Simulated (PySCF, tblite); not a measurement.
# C₆H₄Br₂: changes of charge, electronic excitations, part 2 of 3

tblite 0.8.0 and PySCF 2.14.0. Atoms count from 0. Earlier steps stand in the parts before.

## 8. Optimising the geometry with GFN2-xTB

This step treats C₆H₄Br₂+ (doublet), labelled `Br[C]1C=CC(=[Br+])C=C1` (the label fixes atoms and charge, not where charge and spin sit).

Job settings and geometry (Å):

```
{"job": {"kind": "relax", "xc": "GFN2-xTB", "basis": "xTB"}, "charge": 1, "multiplicity": 2}
Br     3.287000     0.002400    -0.029400
C      1.375300     0.012200    -0.035800
C      0.710800     1.205800     0.007700
C     -0.701700     1.224300    -0.007600
C     -1.388900    -0.007700     0.015400
Br    -3.281400    -0.010500     0.007000
C     -0.692600    -1.207900    -0.024200
C      0.711100    -1.201000    -0.016600
H      1.248300     2.151300     0.010100
H     -1.259400     2.148900     0.031700
H     -1.245800    -2.162400    -0.026800
H      1.242000    -2.158600    -0.035200
```

The program printed:

```text
step      E/eV     max force
  0    -613.11022    2.630
  1    -613.20890    0.798
  2    -613.22332    0.247
  3    -613.22868    0.203
  4    -613.23263    0.114
  5    -613.23336    0.067
  6    -613.23385    0.057
  7    -613.23419    0.053
  8    -613.23434    0.025
  9    -613.23440    0.017
 10    -613.23442    0.012
 11    -613.23444    0.012
 12    -613.23445    0.010
 13    -613.23446    0.007
```

Hardware: 1 thread of Arm Neoverse V1, shared host.

Relaxation path:

| step | energy from step 0 (eV) | largest force (eV/Å) |
| --- | --- | --- |
| 0 | 0.0000 | 2.6300 |
| 1 | -0.0987 | 0.7982 |
| 2 | -0.1131 | 0.2475 |
| 3 | -0.1185 | 0.2032 |
| 4 | -0.1224 | 0.1140 |
| 5 | -0.1231 | 0.0668 |
| 6 | -0.1236 | 0.0571 |
| 7 | -0.1240 | 0.0531 |
| 8 | -0.1241 | 0.0252 |
| 9 | -0.1242 | 0.0171 |
| 10 | -0.1242 | 0.0124 |
| 11 | -0.1242 | 0.0124 |
| 12 | -0.1242 | 0.0099 |
| 13 | -0.1242 | 0.0067 |

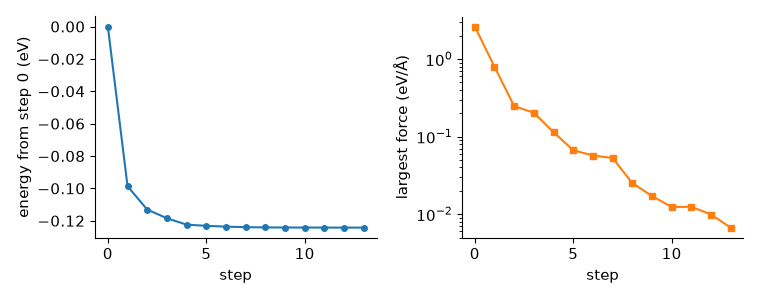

Energy and force, step by step.

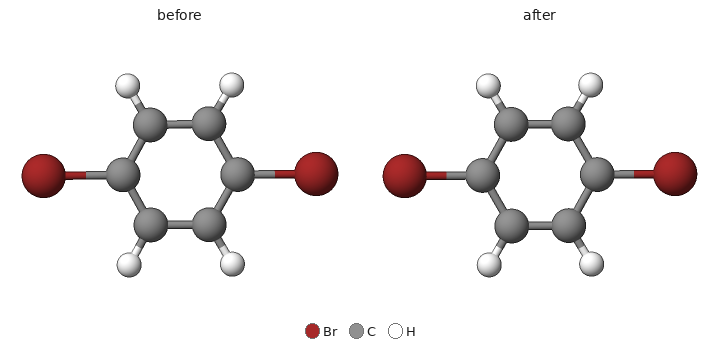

The geometry before (left) and after (right).

Close pairs (by a distance rule), those that changed most:

| bond | before (Å) | after (Å) | change (Å) |
| --- | --- | --- | --- |
| C1–C2 | 1.367 | 1.406 | +0.039 |
| C2–C3 | 1.413 | 1.374 | -0.039 |
| Br0–C1 | 1.912 | 1.878 | -0.034 |
| C6–C7 | 1.404 | 1.374 | -0.030 |
| C6–H10 | 1.103 | 1.080 | -0.023 |
| C1–C7 | 1.383 | 1.406 | +0.023 |
| C4–C6 | 1.388 | 1.406 | +0.018 |
| C7–H11 | 1.095 | 1.080 | -0.015 |

The final coordinates are the input of the step that follows.

## 9. Vibrational analysis with GFN2-xTB

Job settings and geometry (Å):

```
{"job": {"kind": "ir", "xc": "GFN2-xTB", "basis": "xTB"}, "charge": 1, "multiplicity": 2}
Br     3.258682     0.004986    -0.031733
C      1.380732     0.002096    -0.018045
C      0.685337     1.224030     0.000347
C     -0.688632     1.221746     0.010207
C     -1.380065    -0.002484    -0.000892
Br    -3.257779    -0.006663     0.009324
C     -0.684574    -1.224323    -0.018120
C      0.689306    -1.222108    -0.026332
H      1.231359     2.155803     0.007454
H     -1.237299     2.151884     0.026427
H     -1.230476    -2.156117    -0.024665
H      1.238042    -2.152200    -0.037753
```

The program printed:

```text
mode    cm-1     km/mol
  1      63.0      3.01
  2     163.9      5.19
  3     202.0      0.00
  4     219.7      0.00
  5     299.3      0.00
  6     345.6      0.00
  7     417.4     21.26
  8     444.0      2.39
  9     580.4      0.00
 10     657.9      0.00
 11     683.4      0.00
 12     816.8      0.02
 13     824.0     56.18
 14     919.9      0.00
 15     921.8      0.02
 16     951.7      2.68
 17    1039.2     15.73
 18    1044.5      0.00
 19    1121.7     33.21
 20    1181.2      0.00
 21    1227.8      0.00
 22    1313.0      8.37
 23    1369.1     62.17
 24    1405.9     33.43
 25    1432.7      0.00
 26    1536.1      0.00
 27    3090.5      0.06
 28    3091.1      0.03
 29    3100.1     46.31
 30    3101.1      3.99
ZPE 200.763  H(298)-E 223.100  G(298)-E 112.657 kJ/mol  S 370.43 J/(mol K)
```

Hardware: 1 thread of Arm Neoverse V1, shared host.

Which atoms move in the most intense modes:

| cm⁻¹ | km/mol | atoms |
| --- | --- | --- |
| 417 | 21.3 | Br5 16 %, Br0 16 %, C2 12 %, C3 12 % |
| 824 | 56.2 | H8 18 %, H9 18 %, H10 17 %, H11 17 % |
| 1039 | 15.7 | C1 16 %, C4 15 %, H11 13 %, H8 13 % |
| 1122 | 33.2 | H8 20 %, H9 20 %, H10 20 %, H11 20 % |
| 1313 | 8.4 | C4 29 %, C1 29 % |
| 1369 | 62.2 | C3 11 %, C2 11 %, C7 11 %, C6 11 % |
| 1406 | 33.4 | C2 21 %, C3 21 %, C6 21 %, C7 21 % |
| 3100 | 46.3 | H8 36 %, H9 34 %, H10 11 %, H11 10 % |

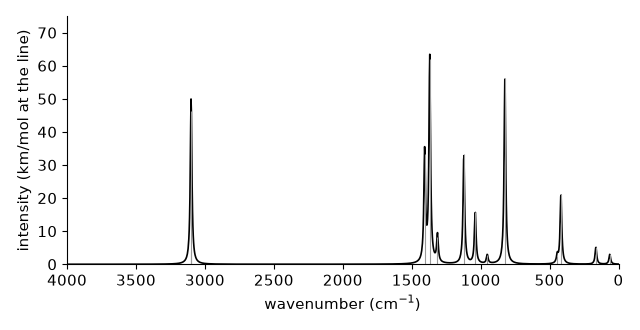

The infrared spectrum from these modes, unscaled. Lines are broadened to a width of 14 cm⁻¹ (Lorentzian).

## 10. Relaxing the molecule at PBE0-D3(BJ)/def2-SVP

This step treats C₆H₄Br₂+ (doublet), labelled `Br[C]1C=CC(=[Br+])C=C1` (the label fixes atoms and charge, not where charge and spin sit).

The job, as its differences from that of step 9:

```diff
@@ -1,2 +1,2 @@
-{"job": {"kind": "ir", "xc": "GFN2-xTB", "basis": "xTB"}, "charge": 1, "multiplicity": 2}
+{"job": {"xc": "PBE0", "basis": "def2-SVP", "d3": "d3bj", "grid": 1, "kind": "geom"}, "charge": 1, "multiplicity": 2}
 Br     3.258682     0.004986    -0.031733
```

The program printed:

```text
step   0  E = -5377.39713278  max force = 0.024215
step   1  E = -5377.39938182  max force = 0.009987
step   2  E = -5377.39996863  max force = 0.003111
step   3  E = -5377.40004461  max force = 0.002427
step   4  E = -5377.40010320  max force = 0.000712
step   5  E = -5377.40010730  max force = 0.000114
optimisation converged
```

It took 2.9 min on 1 thread of Arm Neoverse V1, shared host; peak memory 1.1 GiB.

The steps of the relaxation:

| step | energy from step 0 (eV) | largest force component (eV/Å) |
| --- | --- | --- |
| 0 | 0.0000 | 1.2452 |
| 1 | -0.0612 | 0.5136 |
| 2 | -0.0772 | 0.1600 |
| 3 | -0.0792 | 0.1248 |
| 4 | -0.0808 | 0.0366 |
| 5 | -0.0809 | 0.0059 |

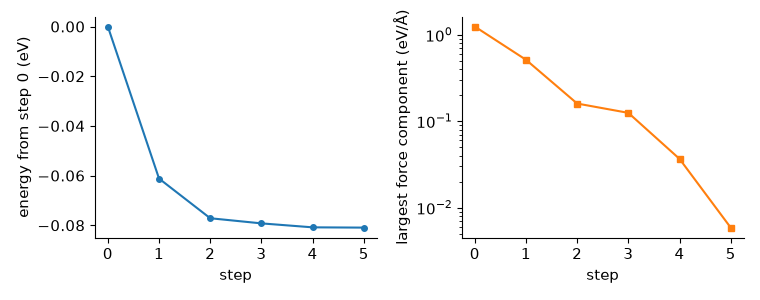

Energy and force, step by step.

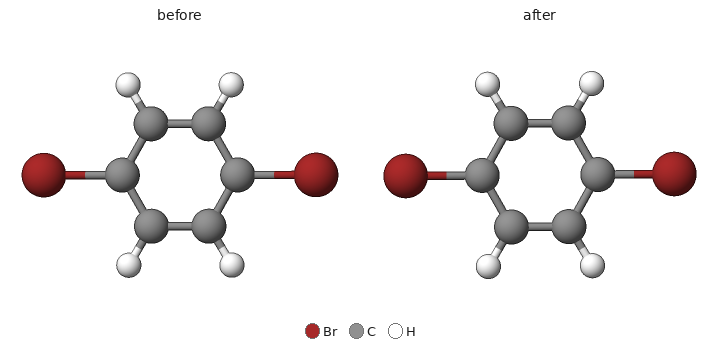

Before and after, at one scale.

Close pairs (by a distance rule), those that changed most:

| bond | before (Å) | after (Å) | change (Å) |
| --- | --- | --- | --- |
| Br0–C1 | 1.878 | 1.830 | -0.048 |
| C4–Br5 | 1.878 | 1.830 | -0.048 |
| C1–C7 | 1.406 | 1.421 | +0.015 |
| C4–C6 | 1.406 | 1.421 | +0.015 |
| C3–C4 | 1.406 | 1.421 | +0.015 |
| C1–C2 | 1.406 | 1.421 | +0.014 |
| C6–H10 | 1.080 | 1.092 | +0.012 |
| C7–H11 | 1.080 | 1.092 | +0.012 |

The next job starts from the end point, and lists it.

| at the end point | value |
| --- | --- |
| point group (found at 0.08 Å tolerance) | D2h |
| rotational constants (GHz, main isotopes) | 5.455, 0.297, 0.281 |
| ⟨S²⟩ | 0.759 |

## 11. Harmonic vibrations (C6H4Br2+ (doublet), Br[C]1C=CC(=[Br+])C=C1): PBE0-D3(BJ)/def2-SVP

Job settings and geometry (Å):

```
{"job": {"xc": "PBE0", "basis": "def2-SVP", "d3": "d3bj", "grid": 2, "kind": "hessian"}, "charge": 1, "multiplicity": 2}
Br     3.180571     0.007089    -0.467969
C      1.369701     0.002982    -0.205797
C      0.679052     1.239133    -0.092233
C     -0.680132     1.235984     0.103081
C     -1.368957    -0.003460     0.188706
Br    -3.179835    -0.007728     0.450780
C     -0.678345    -1.239672     0.075183
C      0.680900    -1.236506    -0.120142
H      1.230863     2.178803    -0.160850
H     -1.233337     2.173057     0.192802
H     -1.230151    -2.179353     0.143827
H      1.234106    -2.173588    -0.209848
```

The program printed:

```text
coarse grid: 55632 points
cycle   1  E = -5377.3592530047  dE = -4.942e-01  |g| = 2.727e-01  |ddm| = 3.230e+00
cycle   2  E = -5377.3107720407  dE =  4.848e-02  |g| = 4.202e-01  |ddm| = 8.551e-01
cycle   3  E = -5377.3982984246  dE = -8.753e-02  |g| = 6.648e-02  |ddm| = 4.835e-01
cycle   4  E = -5377.3997624588  dE = -1.464e-03  |g| = 2.445e-02  |ddm| = 9.894e-02
cycle   5  E = -5377.4000668986  dE = -3.044e-04  |g| = 7.626e-03  |ddm| = 4.496e-02
cycle   6  E = -5377.4001041350  dE = -3.724e-05  |g| = 1.114e-03  |ddm| = 1.014e-02
cycle   7  E = -5377.4001070145  dE = -2.879e-06  |g| = 3.822e-04  |ddm| = 3.698e-03
final grid: 114888 points
cycle   8  E = -5377.4000735258  dE = -2.291e-07  |g| = 2.083e-04  |ddm| = 1.563e-03
cycle   9  E = -5377.4000735645  dE = -3.872e-08  |g| = 2.166e-04  |ddm| = 5.492e-04
cycle  10  E = -5377.4000735880  dE = -2.350e-08  |g| = 7.573e-05  |ddm| = 3.244e-04
cycle  11  E = -5377.4000735947  dE = -6.725e-09  |g| = 6.002e-05  |ddm| = 1.918e-04
cycle  12  E = -5377.4000735981  dE = -3.367e-09  |g| = 1.738e-05  |ddm| = 1.433e-04
cycle  13  E = -5377.4000735983  dE = -1.746e-10  |g| = 2.314e-06  |ddm| = 2.495e-05
cycle  14  E = -5377.4000735983  dE = -1.182e-11  |g| = 2.326e-06  |ddm| = 6.152e-06
converged SCF energy = -5377.4000735983

mode    cm-1
  1      66.4
  2     179.6
  3     227.8
  4     233.6
  5     322.4
  6     375.0
  7     478.0
  8     497.2
  9     596.3
 10     716.4
 11     750.5
 12     814.7
 13     851.7
 14    1009.8
 15    1010.0
 16    1014.0
 17    1102.6
 18    1108.3
 19    1136.6
 20    1207.7
 21    1286.1
 22    1363.9
 23    1465.2
 24    1482.2
 25    1510.6
 26    1663.1
 27    3236.1
 28    3236.8
 29    3246.6
 30    3248.3
ZPE 211.964  H(298)-E 233.299  G(298)-E 124.736 kJ/mol  S 364.12 J/(mol K)
```

Wall time 25 min (1 thread of Arm Neoverse V1, shared host); peak memory 2.7 GiB.

Zero-point energy 211.96 kJ/mol (xTB gave 200.76).

## 12. Single point (C₆H₄Br₂): wB97X-D3(BJ)/ma-def2-TZVP

Geometry: PBE0-D3(BJ)/def2-SVP, that of another charge or spin state.

The job, as its differences from that of step 11:

```diff
@@ -1,2 +1,2 @@
-{"job": {"xc": "PBE0", "basis": "def2-SVP", "d3": "d3bj", "grid": 2, "kind": "hessian"}, "charge": 1, "multiplicity": 2}
+{"job": {"kind": "sp", "xc": "wB97X", "basis": "ma-def2-TZVP", "d3": "d3bj", "grid": 2}, "charge": 0, "multiplicity": 1}
 Br     3.180571     0.007089    -0.467969
```

The program printed:

```text
coarse grid: 55632 points
cycle   1  E = -5379.3151409995  dE = -3.333e-01  |g| = 5.146e-01  |ddm| = 5.634e+00
cycle   2  E = -5379.3426008702  dE = -2.746e-02  |g| = 3.878e-01  |ddm| = 3.316e+00
cycle   3  E = -5379.3701081946  dE = -2.751e-02  |g| = 7.139e-02  |ddm| = 1.064e+00
cycle   4  E = -5379.3713890686  dE = -1.281e-03  |g| = 2.887e-02  |ddm| = 2.046e-01
cycle   5  E = -5379.3715774580  dE = -1.884e-04  |g| = 4.488e-03  |ddm| = 7.158e-02
cycle   6  E = -5379.3715865379  dE = -9.080e-06  |g| = 1.703e-03  |ddm| = 3.454e-02
final grid: 114888 points
cycle   7  E = -5379.3715510329  dE = -1.133e-06  |g| = 1.250e-03  |ddm| = 1.690e-02
cycle   8  E = -5379.3715512400  dE = -2.071e-07  |g| = 1.064e-03  |ddm| = 6.455e-03
cycle   9  E = -5379.3715514093  dE = -1.694e-07  |g| = 1.207e-04  |ddm| = 2.443e-03
cycle  10  E = -5379.3715514232  dE = -1.381e-08  |g| = 7.677e-05  |ddm| = 1.823e-03
cycle  11  E = -5379.3715514253  dE = -2.179e-09  |g| = 1.571e-05  |ddm| = 6.574e-04
converged SCF energy = -5379.3715514253
```

Wall time 42 s (1 thread of Arm Neoverse V1, shared host); peak memory 1.6 GiB.

## 13. Single point (C6H4Br2+ (doublet), Br[C]1C=CC(=[Br+])C=C1): wB97X-D3(BJ)/ma-def2-TZVP

Geometry: PBE0-D3(BJ)/def2-SVP.

The job, as its differences from that of step 12:

```diff
@@ -1,2 +1,2 @@
-{"job": {"kind": "sp", "xc": "wB97X", "basis": "ma-def2-TZVP", "d3": "d3bj", "grid": 2}, "charge": 0, "multiplicity": 1}
+{"job": {"kind": "sp", "xc": "wB97X", "basis": "ma-def2-TZVP", "d3": "d3bj", "grid": 2}, "charge": 1, "multiplicity": 2}
 Br     3.180571     0.007089    -0.467969
```

The program printed:

```text
final grid: 114888 points
cycle   1  E = -5379.0402840856  dE = -1.311e-02  |g| = 1.621e-01  |ddm| = 1.369e+00
cycle   2  E = -5379.0398822412  dE =  4.018e-04  |g| = 1.687e-01  |ddm| = 5.956e-01
cycle   3  E = -5379.0541495012  dE = -1.427e-02  |g| = 1.905e-02  |ddm| = 2.985e-01
cycle   4  E = -5379.0543487714  dE = -1.993e-04  |g| = 6.895e-03  |ddm| = 1.335e-01
cycle   5  E = -5379.0544816642  dE = -1.329e-04  |g| = 2.932e-03  |ddm| = 1.030e-01
cycle   6  E = -5379.0545097527  dE = -2.809e-05  |g| = 1.046e-03  |ddm| = 2.137e-02
cycle   7  E = -5379.0545134194  dE = -3.667e-06  |g| = 5.135e-04  |ddm| = 2.029e-02
cycle   8  E = -5379.0545140315  dE = -6.121e-07  |g| = 2.256e-04  |ddm| = 4.000e-03
cycle   9  E = -5379.0545141627  dE = -1.312e-07  |g| = 5.113e-05  |ddm| = 4.084e-03
cycle  10  E = -5379.0545141726  dE = -9.871e-09  |g| = 1.925e-05  |ddm| = 1.387e-03
converged SCF energy = -5379.0545141726
```

Run time: 68 s. Hardware: 1 thread of Arm Neoverse V1, shared host; peak memory 1.7 GiB.

[end of part 2 of 3]
